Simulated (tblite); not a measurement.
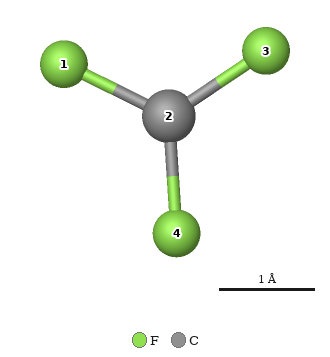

The structure as given in the input (ball-and-stick view, seen on its broad side; atoms are numbered from 1 in the order of the input).

CF3 (charge +1): frequency calculation

The run: frequency calculation of CF3, charge +1. Method and program: GFN2-xTB harmonic vibrations, gas phase (tblite 0.8.0).

### Input file
```
{"job": {"kind": "ir", "xc": "GFN2-xTB", "basis": "xTB"}, "charge": 1, "multiplicity": 1}
F      0.782252     1.054185    -0.108858
C      0.399775    -0.122440    -0.103272
F      0.011743    -0.652472    -1.151741
F      0.405160    -0.769418     0.951325
```

The first line tells a small driver script what to run in tblite; the rest is the geometry in Å.

Machine: 1 CPU thread, shared host.

Launched with:
```bash
OMP_NUM_THREADS=1 python <driver script> task.json out
```

### Log
```
mode    cm-1     km/mol
  1     495.3     28.79
  2     495.5     28.79
  3     623.4     90.49
  4     998.1      0.00
  5    1564.4    490.53
  6    1564.7    490.64
ZPE 34.341  H(298)-E 45.956  G(298)-E -29.494 kJ/mol  S 253.06 J/(mol K)
```

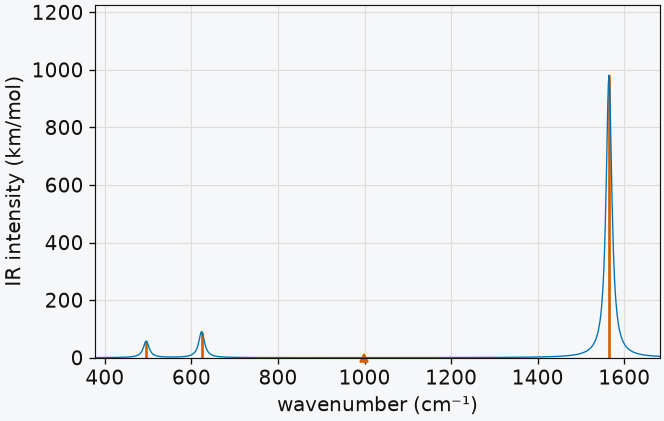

Harmonic infrared spectrum, unscaled: sticks (degenerate modes added up, dark ones marked on the axis) with a Lorentzian envelope of 16 cm⁻¹ full width, scaled to the tallest stick. 6 modes from 495 to 1565 cm⁻¹, none imaginary. The strongest line is at 1565 cm⁻¹ (981 km/mol). All modes, in cm⁻¹ (km/mol): 495 (29), 496 (29), 623 (90), 998 (0.0), 1564 (491), 1565 (491).

### Key numbers

| quantity | value |
| --- | --- |
| outcome | converged |
| total energy | −427.5148 eV |
| zero-point energy | 8.2080 kcal/mol |
| peak memory | 0.35 GiB |

Cost: the GFN2-xTB harmonic vibrations run behind this (4 atoms in its input) took 0.12 s of wall time on one thread of Arm Neoverse N1. The machine was shared with other jobs.
